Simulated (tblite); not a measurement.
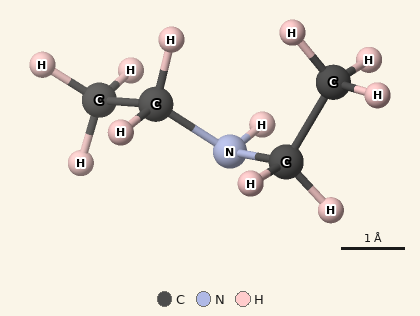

Figure 1. The starting structure (ball-and-stick view, seen at a tilt).

Geometry relaxation of C₄H₁₁N

System: C₄H₁₁N (diethylamine).
Method: GFN2-xTB geometry optimisation, gas phase (tblite 0.8.0).

Input file
```
{"job": {"xc": "GFN2-xTB", "basis": "xTB", "kind": "relax"}, "charge": 0, "multiplicity": 1}
C     -2.038100    -0.586300    -0.299300
C     -1.242700     0.693700    -0.518500
N      0.205500     0.444000    -0.654400
C      0.850400     0.121900     0.596200
C      2.345500    -0.050700     0.383400
H     -1.811000    -1.065400     0.651600
H     -1.867800    -1.300300    -1.107800
H     -3.110000    -0.344100    -0.285900
H     -1.425600     1.398500     0.302900
H     -1.593600     1.168900    -1.424400
H      0.351200    -0.297800    -1.338900
H      0.451200    -0.820600     1.023000
H      0.686500     0.913800     1.348600
H      2.794500     0.871000    -0.020500
H      2.551000    -0.851300    -0.328300
H      2.845400    -0.286500     1.331700
```

The first line tells a small driver script what to run in tblite; the rest is the geometry in Å.

Run on 1 CPU thread, shared host.

Command:
```bash
OMP_NUM_THREADS=1 python <driver script> task.json out
```

Log
```
step      E/eV     max force
  0    -464.86509    1.097
  1    -464.90126    0.438
  2    -464.91171    0.313
  3    -464.92146    0.142
  4    -464.92391    0.124
  5    -464.92566    0.138
  6    -464.92691    0.128
  7    -464.92815    0.091
  8    -464.92898    0.063
  9    -464.92954    0.065
 10    -464.92998    0.057
 11    -464.93041    0.051
 12    -464.93075    0.038
 13    -464.93075    0.038
 14    -464.93089    0.031
 15    -464.93111    0.028
 16    -464.93121    0.031
 17    -464.93147    0.030
 18    -464.93163    0.028
 19    -464.93179    0.035
 20    -464.93191    0.034
 21    -464.93204    0.030
 22    -464.93217    0.037
 23    -464.93229    0.031
 24    -464.93238    0.026
 25    -464.93247    0.024
 26    -464.93255    0.027
 27    -464.93263    0.020
 28    -464.93268    0.014
 29    -464.93271    0.012
 30    -464.93273    0.013
 31    -464.93276    0.011
 32    -464.93278    0.013
 33    -464.93281    0.012
 34    -464.93285    0.017
 35    -464.93289    0.019
 36    -464.93293    0.018
 37    -464.93298    0.020
 38    -464.93304    0.022
 39    -464.93309    0.020
 40    -464.93316    0.018
 41    -464.93322    0.017
 42    -464.93326    0.014
 43    -464.93330    0.014
 44    -464.93332    0.013
 45    -464.93335    0.014
 46    -464.93338    0.014
 47    -464.93341    0.016
 48    -464.93344    0.015
 49    -464.93347    0.014
 50    -464.93351    0.015
 51    -464.93354    0.013
 52    -464.93357    0.015
 53    -464.93359    0.012
 54    -464.93361    0.009
 55    -464.93363    0.009
 56    -464.93364    0.008
 57    -464.93366    0.009
 58    -464.93367    0.010
 59    -464.93369    0.012
 60    -464.93371    0.013
 61    -464.93374    0.013
 62    -464.93375    0.008
 63    -464.93376    0.009
 64    -464.93377    0.009
 65    -464.93379    0.011
 66    -464.93380    0.011
 67    -464.93382    0.013
 68    -464.93385    0.013
 69    -464.93388    0.014
 70    -464.93390    0.016
 71    -464.93393    0.014
 72    -464.93395    0.014
 73    -464.93399    0.015
 74    -464.93402    0.013
 75    -464.93405    0.014
 76    -464.93408    0.013
 77    -464.93411    0.015
 78    -464.93414    0.015
 79    -464.93417    0.012
 80    -464.93419    0.010
 81    -464.93420    0.009
 82    -464.93420    0.006
 83    -464.93421    0.006
 84    -464.93421    0.004
```

Trajectory as extended XYZ (Å, eV, eV/Å), 12 frames, from step=0 to step=84
```
16
Properties=species:S:1:pos:R:3:forces:R:3 step=0 energy=-464.86509
C    -2.0381   -0.5863   -0.2993   -0.8030  -0.0680   0.0710
C    -1.2427    0.6937   -0.5185    0.6770  -0.3600   0.1600
N     0.2055    0.4440   -0.6544   -0.7900   0.7570   0.0750
C     0.8504    0.1219    0.5962    0.1750  -0.4430   0.3050
C     2.3455   -0.0507    0.3834    0.5700   0.2710   0.0040
H    -1.8110   -1.0654    0.6516    0.1200   0.0450  -0.0630
H    -1.8678   -1.3003   -1.1078    0.0460   0.0930   0.0930
H    -3.1100   -0.3441   -0.2859    0.2500  -0.1130  -0.0280
H    -1.4256    1.3985    0.3029    0.2510  -0.1690  -0.0560
H    -1.5936    1.1689   -1.4244    0.0250   0.1450  -0.4100
H     0.3512   -0.2978   -1.3389    0.0040   0.1150   0.2020
H     0.4512   -0.8206    1.0230    0.0780   0.0840   0.1160
H     0.6865    0.9138    1.3486   -0.1160  -0.0950  -0.4600
H     2.7945    0.8710   -0.0205   -0.2630  -0.3290   0.1740
H     2.5510   -0.8513   -0.3283   -0.0570   0.0240   0.0950
H     2.8454   -0.2865    1.3317   -0.1670   0.0420  -0.2780
16
Properties=species:S:1:pos:R:3:forces:R:3 step=7 energy=-464.92815
C    -2.0641   -0.5875   -0.2970   -0.0400  -0.0270   0.0060
C    -1.2387    0.6839   -0.5195    0.0320  -0.0380   0.0120
N     0.1907    0.4679   -0.6361   -0.0190  -0.0260  -0.0100
C     0.8542    0.1058    0.6017    0.0600  -0.0200   0.0340
C     2.3537   -0.0513    0.3795    0.0450   0.0120   0.0060
H    -1.8057   -1.0607    0.6486   -0.0280   0.0260  -0.0160
H    -1.8737   -1.2991   -1.1006   -0.0340   0.0150   0.0160
H    -3.1262   -0.3516   -0.2863    0.0430  -0.0110   0.0070
H    -1.3991    1.3825    0.3057   -0.0320   0.0170  -0.0110
H    -1.5697    1.1643   -1.4452    0.0130   0.0180  -0.0030
H     0.3575   -0.2597   -1.3254    0.0510   0.0230  -0.0720
H     0.4638   -0.8286    1.0418   -0.0040   0.0170   0.0250
H     0.6724    0.9171    1.3135    0.0010  -0.0180   0.0250
H     2.7764    0.8698   -0.0171   -0.0500  -0.0540   0.0020
H     2.5551   -0.8571   -0.3263   -0.0210   0.0510   0.0350
H     2.8457   -0.2867    1.3221   -0.0170   0.0140  -0.0540
16
Properties=species:S:1:pos:R:3:forces:R:3 step=15 energy=-464.93111
C    -2.0690   -0.5885   -0.2970   -0.0050  -0.0060  -0.0010
C    -1.2362    0.6789   -0.5208   -0.0040  -0.0100  -0.0040
N     0.1923    0.4635   -0.6317    0.0050   0.0050   0.0120
C     0.8556    0.1010    0.6065    0.0220  -0.0040   0.0110
C     2.3540   -0.0511    0.3799    0.0060   0.0000  -0.0030
H    -1.8125   -1.0577    0.6504   -0.0110   0.0000  -0.0090
H    -1.8851   -1.3020   -1.0992   -0.0130  -0.0040   0.0100
H    -3.1295   -0.3501   -0.2841    0.0130   0.0200  -0.0010
H    -1.4019    1.3805    0.3017   -0.0050  -0.0010  -0.0070
H    -1.5601    1.1631   -1.4473   -0.0090  -0.0080  -0.0130
H     0.3750   -0.2428   -1.3397    0.0150   0.0100   0.0110
H     0.4663   -0.8307    1.0534   -0.0040  -0.0010  -0.0110
H     0.6725    0.9136    1.3170    0.0040  -0.0150   0.0150
H     2.7663    0.8705   -0.0226   -0.0110  -0.0160   0.0000
H     2.5532   -0.8556   -0.3260   -0.0050   0.0120   0.0120
H     2.8516   -0.2837    1.3187    0.0030   0.0170  -0.0220
16
Properties=species:S:1:pos:R:3:forces:R:3 step=22 energy=-464.93217
C    -2.0709   -0.5888   -0.2975   -0.0110  -0.0080   0.0070
C    -1.2345    0.6754   -0.5229   -0.0100   0.0020  -0.0020
N     0.1951    0.4679   -0.6257    0.0030   0.0140  -0.0060
C     0.8573    0.0994    0.6115   -0.0010  -0.0090   0.0040
C     2.3542   -0.0497    0.3791    0.0150   0.0000  -0.0040
H    -1.8201   -1.0590    0.6502   -0.0010   0.0000   0.0130
H    -1.8958   -1.3071   -1.0971    0.0000   0.0060  -0.0050
H    -3.1275   -0.3363   -0.2850   -0.0160  -0.0060   0.0010
H    -1.4080    1.3801    0.2952    0.0030   0.0060   0.0040
H    -1.5599    1.1533   -1.4522    0.0210   0.0030  -0.0170
H     0.3879   -0.2341   -1.3350    0.0010   0.0090  -0.0090
H     0.4661   -0.8352    1.0477    0.0040  -0.0310   0.0190
H     0.6755    0.9038    1.3312   -0.0110   0.0080   0.0000
H     2.7609    0.8704   -0.0299   -0.0030   0.0160  -0.0110
H     2.5518   -0.8556   -0.3244    0.0010  -0.0130  -0.0060
H     2.8602   -0.2754    1.3140    0.0040   0.0020   0.0120
16
Properties=species:S:1:pos:R:3:forces:R:3 step=30 energy=-464.93273
C    -2.0752   -0.5876   -0.2964   -0.0020  -0.0030   0.0000
C    -1.2345    0.6743   -0.5240   -0.0040   0.0010   0.0010
N     0.1956    0.4683   -0.6191    0.0030   0.0010  -0.0100
C     0.8581    0.0936    0.6157    0.0000  -0.0030   0.0000
C     2.3554   -0.0485    0.3782    0.0050   0.0010   0.0000
H    -1.8264   -1.0574    0.6524    0.0050   0.0060   0.0010
H    -1.9025   -1.3066   -1.0956    0.0050  -0.0010  -0.0010
H    -3.1318   -0.3333   -0.2841   -0.0010   0.0040  -0.0020
H    -1.4113    1.3830    0.2899   -0.0020   0.0090   0.0000
H    -1.5502    1.1475   -1.4593   -0.0060   0.0040   0.0030
H     0.3957   -0.2222   -1.3369   -0.0020  -0.0110  -0.0070
H     0.4722   -0.8454    1.0489   -0.0010  -0.0110   0.0020
H     0.6729    0.8951    1.3379   -0.0020  -0.0030   0.0090
H     2.7541    0.8723   -0.0379   -0.0030   0.0050  -0.0030
H     2.5533   -0.8573   -0.3224    0.0040  -0.0020   0.0010
H     2.8671   -0.2668    1.3119    0.0000   0.0040   0.0050
16
Properties=species:S:1:pos:R:3:forces:R:3 step=38 energy=-464.93304
C    -2.0763   -0.5839   -0.2952    0.0000   0.0030  -0.0010
C    -1.2345    0.6767   -0.5255   -0.0010  -0.0010   0.0060
N     0.1953    0.4643   -0.6179    0.0010   0.0110  -0.0130
C     0.8579    0.0843    0.6159   -0.0130   0.0050  -0.0050
C     2.3567   -0.0461    0.3785   -0.0090  -0.0010  -0.0010
H    -1.8262   -1.0493    0.6556   -0.0100   0.0010  -0.0050
H    -1.9015   -1.3049   -1.0923    0.0020  -0.0020   0.0070
H    -3.1331   -0.3303   -0.2859    0.0030   0.0010   0.0060
H    -1.4110    1.3892    0.2852    0.0060  -0.0020   0.0110
H    -1.5505    1.1492   -1.4615    0.0190  -0.0100   0.0030
H     0.3932   -0.2247   -1.3379    0.0010  -0.0080   0.0000
H     0.4773   -0.8592    1.0442    0.0000  -0.0130  -0.0120
H     0.6679    0.8789    1.3442   -0.0050   0.0100   0.0030
H     2.7451    0.8760   -0.0448    0.0010  -0.0020   0.0050
H     2.5613   -0.8577   -0.3169    0.0060  -0.0010  -0.0020
H     2.8707   -0.2537    1.3135    0.0000   0.0070  -0.0020
16
Properties=species:S:1:pos:R:3:forces:R:3 step=45 energy=-464.93335
C    -2.0772   -0.5794   -0.2928    0.0030   0.0050   0.0030
C    -1.2324    0.6790   -0.5252    0.0010  -0.0060  -0.0020
N     0.1965    0.4614   -0.6193   -0.0060  -0.0030  -0.0030
C     0.8565    0.0753    0.6139   -0.0080  -0.0010  -0.0080
C     2.3566   -0.0427    0.3787   -0.0010   0.0040   0.0030
H    -1.8305   -1.0412    0.6604   -0.0070  -0.0010   0.0000
H    -1.8995   -1.3039   -1.0865   -0.0080   0.0040   0.0080
H    -3.1339   -0.3249   -0.2864    0.0060   0.0010  -0.0040
H    -1.4064    1.3934    0.2850    0.0080  -0.0090  -0.0080
H    -1.5444    1.1493   -1.4634   -0.0030   0.0010   0.0100
H     0.3892   -0.2307   -1.3381    0.0040   0.0050  -0.0040
H     0.4809   -0.8760    1.0297    0.0020   0.0010   0.0040
H     0.6584    0.8624    1.3487   -0.0010  -0.0060  -0.0060
H     2.7354    0.8806   -0.0503    0.0040   0.0060   0.0000
H     2.5712   -0.8569   -0.3105    0.0000   0.0030  -0.0010
H     2.8722   -0.2367    1.3154    0.0040  -0.0030   0.0080
16
Properties=species:S:1:pos:R:3:forces:R:3 step=53 energy=-464.93359
C    -2.0793   -0.5760   -0.2889   -0.0030   0.0030  -0.0040
C    -1.2293    0.6779   -0.5260   -0.0030  -0.0030   0.0010
N     0.1984    0.4561   -0.6241   -0.0080  -0.0060   0.0060
C     0.8556    0.0665    0.6094    0.0020   0.0010  -0.0030
C     2.3575   -0.0380    0.3807    0.0060  -0.0010  -0.0010
H    -1.8394   -1.0352    0.6675    0.0000   0.0080  -0.0050
H    -1.9036   -1.3052   -1.0783   -0.0010  -0.0020   0.0020
H    -3.1345   -0.3160   -0.2886   -0.0030   0.0020   0.0030
H    -1.3960    1.3929    0.2850   -0.0020  -0.0020  -0.0030
H    -1.5442    1.1506   -1.4619    0.0020  -0.0060   0.0020
H     0.3904   -0.2329   -1.3460   -0.0010   0.0020   0.0050
H     0.4856   -0.8898    1.0193    0.0020   0.0060  -0.0070
H     0.6476    0.8479    1.3475    0.0030  -0.0020  -0.0030
H     2.7300    0.8870   -0.0504   -0.0010   0.0080   0.0040
H     2.5813   -0.8522   -0.3053    0.0070  -0.0030  -0.0060
H     2.8721   -0.2247    1.3194    0.0000  -0.0040   0.0080
16
Properties=species:S:1:pos:R:3:forces:R:3 step=61 energy=-464.93374
C    -2.0839   -0.5735   -0.2870    0.0070   0.0020   0.0010
C    -1.2291    0.6763   -0.5271    0.0050   0.0070  -0.0020
N     0.1983    0.4525   -0.6265   -0.0020  -0.0110   0.0070
C     0.8570    0.0609    0.6055    0.0000   0.0020   0.0040
C     2.3606   -0.0351    0.3817   -0.0020   0.0000   0.0000
H    -1.8458   -1.0279    0.6718   -0.0040  -0.0040   0.0050
H    -1.9090   -1.3073   -1.0722   -0.0040  -0.0030  -0.0030
H    -3.1382   -0.3094   -0.2887    0.0050  -0.0020   0.0000
H    -1.3937    1.3921    0.2834    0.0000   0.0070  -0.0010
H    -1.5432    1.1488   -1.4630   -0.0020   0.0000  -0.0060
H     0.3899   -0.2353   -1.3496   -0.0040  -0.0010   0.0000
H     0.4904   -0.8985    1.0112    0.0040   0.0050  -0.0040
H     0.6455    0.8388    1.3461   -0.0050  -0.0020   0.0030
H     2.7290    0.8939   -0.0444    0.0020   0.0010   0.0040
H     2.5937   -0.8462   -0.3050   -0.0010   0.0020  -0.0060
H     2.8709   -0.2212    1.3232    0.0010  -0.0020  -0.0010
16
Properties=species:S:1:pos:R:3:forces:R:3 step=68 energy=-464.93385
C    -2.0857   -0.5717   -0.2847   -0.0040   0.0030   0.0020
C    -1.2286    0.6760   -0.5285    0.0090   0.0020  -0.0020
N     0.1982    0.4488   -0.6278    0.0060  -0.0050   0.0040
C     0.8581    0.0574    0.6038   -0.0010  -0.0030   0.0020
C     2.3629   -0.0322    0.3825   -0.0080   0.0040   0.0020
H    -1.8516   -1.0247    0.6757    0.0090   0.0010   0.0040
H    -1.9144   -1.3087   -1.0677    0.0070   0.0020  -0.0020
H    -3.1390   -0.3048   -0.2880   -0.0120   0.0050   0.0000
H    -1.3917    1.3959    0.2789   -0.0010  -0.0030   0.0000
H    -1.5416    1.1458   -1.4663   -0.0030  -0.0040  -0.0020
H     0.3866   -0.2398   -1.3509    0.0050  -0.0020   0.0030
H     0.4956   -0.9049    1.0060    0.0000   0.0020  -0.0020
H     0.6415    0.8318    1.3469    0.0010  -0.0040  -0.0060
H     2.7307    0.9008   -0.0355   -0.0040   0.0000   0.0010
H     2.6006   -0.8378   -0.3096   -0.0060   0.0090   0.0040
H     2.8707   -0.2230    1.3247   -0.0010  -0.0060  -0.0090
16
Properties=species:S:1:pos:R:3:forces:R:3 step=76 energy=-464.93408
C    -2.0904   -0.5653   -0.2783    0.0010  -0.0050  -0.0030
C    -1.2258    0.6747   -0.5330    0.0080  -0.0020  -0.0020
N     0.1994    0.4378   -0.6307    0.0090   0.0080   0.0000
C     0.8580    0.0472    0.6016    0.0010  -0.0020  -0.0010
C     2.3645   -0.0240    0.3846   -0.0040  -0.0040  -0.0010
H    -1.8578   -1.0131    0.6850    0.0030   0.0050   0.0040
H    -1.9212   -1.3078   -1.0564   -0.0030  -0.0120  -0.0030
H    -3.1424   -0.2925   -0.2848   -0.0020  -0.0010   0.0050
H    -1.3846    1.4025    0.2681    0.0030   0.0000  -0.0060
H    -1.5373    1.1359   -1.4757    0.0050   0.0070   0.0040
H     0.3863   -0.2533   -1.3518   -0.0050   0.0030   0.0030
H     0.5060   -0.9224    0.9952   -0.0050   0.0050   0.0060
H     0.6299    0.8143    1.3484    0.0000  -0.0050  -0.0010
H     2.7267    0.9194   -0.0146   -0.0090  -0.0030   0.0040
H     2.6095   -0.8142   -0.3221    0.0030   0.0030  -0.0040
H     2.8716   -0.2304    1.3239   -0.0040   0.0020  -0.0040
16
Properties=species:S:1:pos:R:3:forces:R:3 step=84 energy=-464.93421
C    -2.0918   -0.5621   -0.2753    0.0000  -0.0010   0.0010
C    -1.2229    0.6738   -0.5370   -0.0010  -0.0010   0.0000
N     0.2013    0.4321   -0.6326    0.0010   0.0030  -0.0020
C     0.8572    0.0399    0.6004    0.0000   0.0000  -0.0010
C     2.3642   -0.0203    0.3856    0.0010  -0.0010   0.0000
H    -1.8592   -1.0036    0.6910    0.0020   0.0010   0.0020
H    -1.9270   -1.3111   -1.0483    0.0010   0.0010   0.0000
H    -3.1429   -0.2857   -0.2813    0.0000   0.0000   0.0010
H    -1.3791    1.4059    0.2607   -0.0010   0.0000  -0.0010
H    -1.5319    1.1331   -1.4812    0.0000   0.0000  -0.0010
H     0.3862   -0.2603   -1.3528    0.0000   0.0020  -0.0020
H     0.5086   -0.9325    0.9901   -0.0010  -0.0020   0.0000
H     0.6232    0.8026    1.3496   -0.0010   0.0010   0.0010
H     2.7193    0.9308   -0.0012    0.0000  -0.0010   0.0020
H     2.6159   -0.7990   -0.3313   -0.0010  -0.0010   0.0000
H     2.8713   -0.2347    1.3228    0.0000   0.0000   0.0010
```

Key numbers

```csv
quantity,value
outcome,converged
total energy,−464.9342 eV
wall time,0.51 s
peak memory,0.18 GiB
```

Hardware: one thread of Arm Neoverse N1. The machine was shared with other jobs.
